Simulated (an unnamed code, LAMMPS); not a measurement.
# How settings change the result for Na+ FSI- in dimethoxyethane and ethylene carbonate and a fluorinated ether (TTE) at 350 K (144 atoms), part 3 of 5

Aim: see how far forces, energy, pressure and gap of Na+ FSI- in dimethoxyethane and ethylene carbonate and a fluorinated ether (TTE) at 350 K (144 atoms) move when the settings change, and what each change costs. A setting counts as converged where the r.m.s. difference of forces stays under 1 % of the r.m.s. force.

unnamed code; Kohn-Sham DFT, PBE+D4, PAW (set soft_2), plane waves.

The cell: 36 F, 34 C, 22 O, 44 H, 2 N, 4 S and 2 Na. The network of contacts between molecules at the start is that of the classical potential that made the cell. The density was typed from a rule of thumb and may lie off the real one at this temperature. The Brillouin zone is sampled at Γ only, in a cell whose shortest periodic width is 12 Å.

So far. Step 7 (Accuracy high): Forces differ from the reference by 0.008 meV/Å r.m.s., 9.0e-4 % of their size, well within a tolerance of 1 %. Step 8 (Cutoff 600 eV): Forces differ from the reference by 4.7 meV/Å r.m.s., 0.53 % of their size, within a tolerance of 1 %; the energy by -4.2 meV/atom. It took 41 s and 11 cycles; the reference's time can't be set against it, since the two runs asked for unlike analyses.

## 9. Functional HSE06+D4

HSE06 mixes in a quarter of exact exchange at short range, which counters self-interaction, at a higher cost. Besides, the parameters of the dispersion term change with the functional.

This step: Kohn-Sham DFT, HSE06+D4, PAW (set soft_2), plane waves (unnamed code).

File input.yaml:

```yaml
crystal:
  lattice:
    - [12.40461, 0.0, 0.0]
    - [0.0, 12.40461, 0.0]
    - [0.0, 0.0, 12.40461]
  atoms:
    [... the 144 atom lines of step 3 ...]
kpoints:
  mp_grid: { grid: [1, 1, 1] }
hamiltonian:
  xc: hse06
  dispersion: d4
scf:
  occupations: { method: fixed }
output:
  forces: true
  stress: true
  populations: intrinsic
  dos:
    method: { smearing: { sigma: 0.08 } }
    de: 0.1
    projected: { site_lists: { C: [C], F: [F], H: [H], "N": ["N"], Na: [Na] } }
  eigenvalues: true
```

Started as:

```
dft run input.yaml --threads 8 --pin off --max-ram 15872MiB --backend cpu --events-out ev --progress --plain --runs-dir out
```

Log:

```text
Warning: output.stress: scf.convergence.dr2_threshold = 1e-7 eV (the SCF's general default) is looser than the 1.6e-9 eV advised for a printed stress (1e-10 eV for each atom of the cell: 144, of which 16 are counted). What an SCF threshold leaves in a stress goes as its square root, and in the free energy as the threshold itself, and one threshold admits the most on a small cell: [...]
Warning: output.stress: scf.exx.energy_threshold = 1e-6 eV is looser than the 1.6e-7 eV advised for a stress under a hybrid functional (1e-8 eV for each atom of the cell: 144, of which 16 are counted). Every SCF of the exchange loop can meet its threshold on dr2 while the loop round them stops early: [...]
[...]
davidson cushion auto → on  (no smearing: the cushion is to keep the highest requested band from converging to the state above it; pin scf.eigensolver.cushion to override)
Crystal: 144 atoms, lattice volume = 1908.751 Å³
Basis set: ecut = 420 eV, 37385 PW (Γ), exchange–correlation on 180×180×180 points (8 copies of the dense FFT grid, shifted against one another)
Bands: 452, of which v1, the nominal top of the filled ones, is band 308 counted from 1 (307 counted from 0)
Symmetry: 1 space group operations
[...]
k-points: 1
[...]
SCF iter   1: F=—  HF=-58135.920286 eV  |F-HF|=—  |Δ(HF+E_count)|=         —  Δρ=5.88e-3  dr2=9.20e-1  ethr=1.77e-3  ⟨swp⟩=10.0  Hψ=2489  notcnv=0
[...]
iter 5 solved again at ethr=1.89e-7 eV; its pass at ethr=1.97e-6 eV (dr2=1.16e-3 eV) is discarded
SCF iter   5: F=-58135.606088 eV  HF=-58135.606430 eV  |F-HF|=3.42e-4  |Δ(HF+E_count)|=   1.28e-3  Δρ=3.05e-4  dr2=1.17e-3  ethr=1.89e-7  ⟨swp⟩=3.0  Hψ=2205  notcnv=0
SCF 1 stopped early in 5 iterations: F = -58135.606088 eV  dr2 = 1.17e-3
[...]
Exchange kernel: α = 0.2500, screened, ω = 0.2079 Å⁻¹, Wigner–Seitz truncation, v(0) = 989.2355 eV·Å³, q-mesh 1×1×1, nearest image of the exchange supercell L = 12.40 Å, pair-density grid 60×60×60, without the augmentation charges, whose exchange is taken in its separable form (sized by the pseudopotential files, [...]
Frozen-core exchange: fock
SCF iter   1: F=—  HF=-58127.960588 eV  |F-HF|=—  |Δ(HF+E_count)|=         —  Δρ=8.24e-3  dr2=1.19e0  ethr=1.90e-6  ⟨swp⟩=12.0  Hψ=2670  notcnv=0
[...]
SCF iter   6: F=—  HF=-58127.766996 eV  |F-HF|=—  |Δ(HF+E_count)|=   9.69e-3  Δρ=4.57e-4  dr2=3.62e-3  ethr=1.95e-7  ⟨swp⟩=6.0  Hψ=1623  notcnv=0
SCF iter   7: F=-58127.765904 eV  HF=-58127.765950 eV  |F-HF|=4.59e-5  |Δ(HF+E_count)|=   1.05e-3  Δρ=7.40e-5  dr2=8.37e-5  ethr=1.95e-7  ⟨swp⟩=4.0  Hψ=1411  notcnv=0
SCF 2 stopped early in 7 iterations: F = -58127.765904 eV  dr2 = 8.37e-5
  Residual-converged pass: ⟨swp⟩=4.0  Hψ=1328  notcnv=0  max |occ|·‖R‖ = 5.4e-6 eV (tolerance 6.7e-6 eV)  dr2=8.45e-5  dr2_onsite=3.23e-6  max |Δocc| = 0.0e0
hybrid outer 1: dexx = +2.234e-1 eV, tail = 4.24e-4 eV
[...]
Frozen-core exchange: fock
SCF iter   1: F=—  HF=-58127.765648 eV  |F-HF|=—  |Δ(HF+E_count)|=         —  Δρ=8.15e-5  dr2=9.43e-5  ethr=3.44e-7  ⟨swp⟩=8.0  Hψ=1186  notcnv=0
[...]
SCF iter   5: F=—  HF=-58127.765628 eV  |F-HF|=—  |Δ(HF+E_count)|=   1.42e-7  Δρ=2.98e-6  dr2=1.09e-7  ethr=2.04e-11  ⟨swp⟩=14.0  Hψ=1734  notcnv=0
SCF iter   6: F=-58127.765628 eV  HF=-58127.765628 eV  |F-HF|=2.73e-9  |Δ(HF+E_count)|=   2.81e-8  Δρ=5.27e-7  dr2=4.78e-9  ethr=1.69e-11  ⟨swp⟩=4.0  Hψ=1116  notcnv=0
SCF 3 converged in 6 iterations: F = -58127.765628 eV  dr2 = 4.78e-9
[...]
hybrid outer 2: dexx = +7.888e-6 eV, tail = 8.02e-8 eV, Δε = 5.06e-3 eV (about 7.93e-5 eV left of the loop's levels), ΔF = 1.42e-2 eV/Å (tail 1.03e-3)
[...]
Frozen-core exchange: fock
SCF iter   1: F=—  HF=-58127.765629 eV  |F-HF|=—  |Δ(HF+E_count)|=         —  Δρ=1.30e-6  dr2=1.10e-8  ethr=6.51e-11  ⟨swp⟩=13.0  Hψ=1341  notcnv=0
SCF iter   2: F=-58127.765629 eV  HF=-58127.765629 eV  |F-HF|=4.66e-10  |Δ(HF+E_count)|=   3.54e-9  Δρ=2.53e-7  dr2=6.85e-10  ethr=1.21e-11 (applied; sched 1.75e-12)  ⟨swp⟩=2.0  Hψ=995  notcnv=0
SCF 4 converged in 2 iterations: F = -58127.765629 eV  dr2 = 6.85e-10
[...]
hybrid SCF converged: 3 outer / 15 inner (+5 warm-up), last move |dexx| = 1.30e-9 eV, tail = 1.51e-9 eV
[...]
Free energy (F): -58127.765629 eV
Frozen-core exchange: fock
[...]
Internal energy: -58127.765629 eV  (E = F + TS)
E sigma→0 (E₀):  -58127.765629 eV
Fermi energy:    -1.324370 eV
[...]
Σ components = -58127.765629   (vs F -58127.765629, Δ=-7.28e-12)
--- Forces (eV/Å), atoms counted from 1 ---
  atom   1  F     -0.41438006    -0.46803368     0.57164506
  atom   2  C      1.21955474     0.47794247    -2.45296627
  atom   3  F     -2.14551930     0.92577501     1.24829346
  atom   4  C     -1.84783961    -1.13377148     2.07074340
[...]
atom 144  Na     0.60491361     0.93805701    -1.09311622
  max |Σ_I F_I| component: 2.26e-4 eV/Å
--- Stress (GPa, compression-positive) ---
       -1.434700      -0.563975      -1.011940
       -0.563975      -1.927955       0.613117
       -1.011940       0.613117       0.226709
  P = ⅓ Tr σ = -1.0453 GPa (-10.453 kbar)
--- Band table (eV) ---
[...]
--- intrinsic populations: 144 sites ---
  site symbol       q [e]
     0      F      7.2971
     1      C      3.5802
     2      F      7.3060
[...]
143     Na      8.2048
  spilling = 0.000000 (of n_electrons = 616.000000)
```

Wall time 6.7 min (8 threads of Arm Neoverse V1, shared host); peak memory 6.6 GiB.

The program notes that the exchange threshold is loose for the stress and the SCF threshold is loose for the stress.

Forces differ from the reference by 411 meV/Å r.m.s., 46 % of their size; the pressure by -3.4 GPa and the gap by +1.7 eV. It took 6.7 min and 20 cycles; the reference's time can't be set against it, since the two runs asked for unlike analyses. The program warns that the dispersion model switches parameters near this geometry, so part of the change in forces and pressure may be an artefact.

Read from the output:

```yaml
free_energy: -58127.7656 eV
free_energy_per_atom: -403.6650 eV/atom
scf_cycles: 20
pressure: -1.045 GPa
r_m_s_force_component: 1.037 eV/Å
longest_force: 5.194 eV/Å
fermi_energy: -1.324 eV
spacing_of_highest_filled_and_lowest_empty_level: 5.988 eV
```

Length of the force by element:

```
element  coordination  atoms  mean length of the force (eV/Å)  spread  least  most
      C           all     34                             1.92   0.888  0.607  4.99
      F           all     36                             1.36   0.525  0.272  2.65
      H           all     44                            0.959   0.517  0.127  2.33
      N           all      2                            0.901   0.173  0.727  1.07
     Na           all      2                             1.18   0.378  0.807  1.56
      O           all     22                             2.05   0.721   1.08  3.96
      S           all      4                             4.31   0.612   3.60  5.19
```

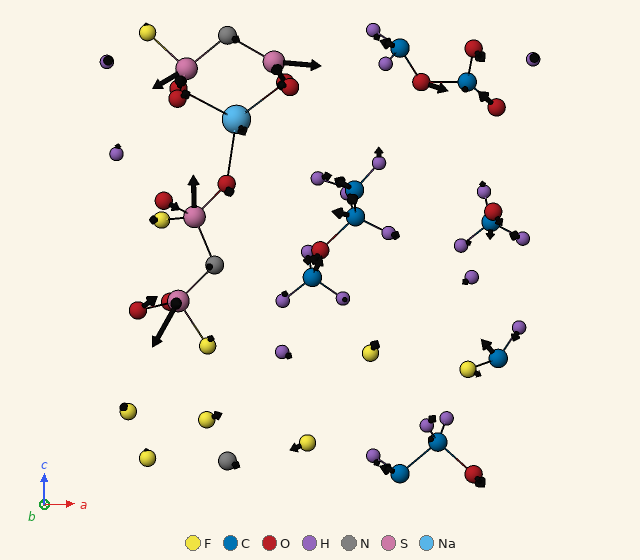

Forces as arrows; the longest in the cell is 5.19 eV/Å. Drawn is a slice 4 Å thick, seen along the normal of the ac plane. Bonds to atoms that aren't drawn are left out.

Intrinsic-atomic-orbital charges by element:

```
element  coordination  atoms  mean charge (e)  spread   least    most
      C           all     34            0.212   0.382  -0.308   0.738
      F           all     36           -0.322  0.0631  -0.504  -0.267
      H           all     44            0.189  0.0248   0.144   0.235
      N           all      2            -1.04   0.003   -1.05   -1.04
     Na           all      2            0.791  0.0046   0.786   0.795
      O           all     22           -0.596   0.243  -0.935  -0.363
      S           all      4             2.42   0.036    2.38    2.47
```

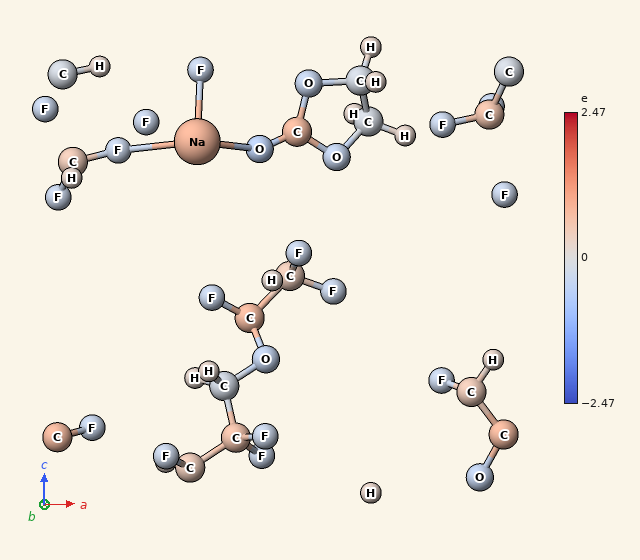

Atoms coloured by intrinsic-atomic-orbital charge. Drawn is a slice 4 Å thick, seen along the normal of the ac plane. Bonds to atoms that aren't drawn are left out.

Density of states as counts of states in windows of 1 eV (from the Fermi level), total and the larger projections:

```
from (eV)  to (eV)  total   F p   C p  H s  C s
      -18      -17    0.0   0.0   0.0  0.0  0.0
      -17      -16    5.2   0.6   1.0  0.3  2.3
      -16      -15    6.7   1.0   1.4  0.3  2.6
      -15      -14   11.5   0.9   1.5  1.5  5.2
      -14      -13   11.4   2.1   1.4  0.8  2.5
      -13      -12    7.2   1.2   0.6  1.3  2.4
      -12      -11   19.1   5.8   2.8  2.2  3.9
      -11      -10   20.7   7.5   4.8  1.3  1.5
      -10       -9   38.8  19.0  10.6  1.6  1.0
       -9       -8   40.1  20.3   9.2  1.8  0.4
       -8       -7   26.0   8.7   5.6  1.6  0.3
       -7       -6   50.0  24.0   9.2  3.2  0.6
       -6       -5   79.2  53.0   9.0  3.5  0.4
       -5       -4   53.5  33.9   6.8  3.7  0.6
       -4       -3   40.7   9.3   8.5  4.3  0.4
       -3       -2   37.9   5.3   6.3  3.0  0.2
       -2       -1   21.2   0.9   2.5  1.8  0.1
       -1        0   10.2   0.0   0.7  1.5  0.0
        0        1    0.7   0.0   0.1  0.1  0.0
        1        5    0.0   0.0   0.0  0.0  0.0
```

The curve was stored every 0.10 eV, coarse against its broadening of 0.08 eV, so these counts are rough.

With fixed occupations the program's Fermi level is the highest filled level; weight inside the gap is the broadening of levels at its edges.

Between -26 and -18 eV lie 60 more states.

The stored curve holds about 540 of the 616 electrons; the rest, give or take the few that broadening carries across the Fermi level, lie in deeper levels below its range.

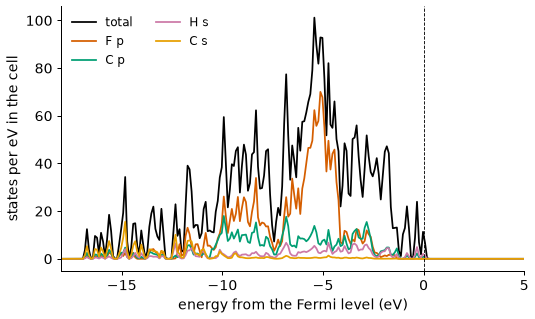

Total and projected density of states, with the broadening of the input.

Not all projections were asked for or kept, so they needn't add up to the total.

The levels nearest the highest filled one (over half full), pooled over k-points and spins:

```
level less the highest filled one (eV)  occupation
                                -0.987           2
                                -0.832           2
                                -0.776           2
                                -0.351           2
                                -0.316           2
                                     0           2
                                  5.99           0
                                  6.11           0
                                  6.29           0
                                  6.34           0
                                  6.44           0
                                  6.58           0
```

## 10. Norm-conserving potentials (1320 eV)

Another set of potentials is tried, to see how much of the result hangs on them. Both sets freeze the same number of core electrons. Besides, the cutoff goes from 420 to 1320 eV.

This step: Kohn-Sham DFT, PBE+D4, norm-conserving pseudopotentials, plane waves (unnamed code).

Edit input.yaml of step 9 so:

```diff
@@ -10,4 +10,5 @@
 hamiltonian:
-  xc: hse06
+  xc: pbe
   dispersion: d4
+  pseudopotentials: { kind: nc }
 scf:
```

Log:

```text
[...]
Crystal: 144 atoms, lattice volume = 1908.751 Å³
Basis set: ecut = 1320 eV, 208165 PW (Γ), exchange–correlation on 300×300×300 points (8 copies of the dense FFT grid, shifted against one another)
Bands: 452, of which v1, the nominal top of the filled ones, is band 308 counted from 1 (307 counted from 0)
Symmetry: 1 space group operations
[...]
k-points: 1
[...]
SCF iter   1: F=—  HF=-45512.799590 eV  |F-HF|=—  |Δ(HF+E_count)|=         —  Δρ=1.99e-1  dr2=1.65e3  ethr=3.10e-3  ⟨swp⟩=5.0  Hψ=2098  notcnv=0  defer=135
[...]
SCF iter  16: F=—  HF=-45343.402452 eV  |F-HF|=—  |Δ(HF+E_count)|=   1.01e-7  Δρ=3.16e-6  dr2=1.87e-7  ethr=2.93e-10  ⟨swp⟩=3.0  Hψ=698  notcnv=0  defer=142
SCF iter  17: F=-45343.402452 eV  HF=-45343.402452 eV  |F-HF|=1.27e-8  |Δ(HF+E_count)|=   3.65e-8  Δρ=1.65e-6  dr2=4.99e-8  ethr=1.62e-11  ⟨swp⟩=29.0  Hψ=4993  notcnv=0
[...]
SCF 1 converged in 17 iterations: F = -45343.402452 eV  dr2 = 4.99e-8
SCF converged after 17 iterations
Free energy (F): -45343.402452 eV
[...]
Internal energy: -45343.402452 eV  (E = F + TS)
E sigma→0 (E₀):  -45343.402452 eV
Fermi energy:    -0.091133 eV
[...]
Σ components = -45343.402452   (vs F -45343.402452, Δ=0.00e0)
--- Forces (eV/Å), atoms counted from 1 ---
  atom   1  F     -0.93048795    -0.58485123    -0.22618245
  atom   2  C      1.03667985     0.78377742    -1.79636075
  atom   3  F     -1.25388550     0.50884855     1.08465059
  atom   4  C     -1.65667461    -0.67440621     1.50049601
[...]
atom 144  Na     0.63326584     1.07229107    -1.18495536
  max |Σ_I F_I| component: 4.75e-4 eV/Å
--- Stress (GPa, compression-positive) ---
        2.203707      -0.498871      -0.920607
       -0.498871       1.782900       0.374839
       -0.920607       0.374839       3.554118
  P = ⅓ Tr σ = 2.5136 GPa (25.136 kbar)
--- Band table (eV) ---
[...]
--- intrinsic populations: 144 sites ---
  site symbol       q [e]
     0      F      7.2784
     1      C      3.6043
     2      F      7.2881
[...]
143     Na      8.2238
  spilling = 0.000000 (of n_electrons = 616.000000)
```

It took 2.3 min on 8 threads; peak memory 11 GiB; 18 min of CPU time.

Forces differ from the reference by 34 meV/Å r.m.s., 3.8 % of their size; the pressure by +0.12 GPa and the gap by -0.020 eV. It took 2.3 min and 17 cycles; the reference's time can't be set against it, since the two runs asked for unlike analyses.

[end of part 3 of 5]

[Logs are printed without paths, hosts, clocks, repeated set-up lines and the standing remarks that a program may print on its own settings, such as how far it seeks lower states.]

[Hosts, paths, dates, database ids (printed as entryN), source tags and the programs' standing remarks are cut or masked in the printed files.]
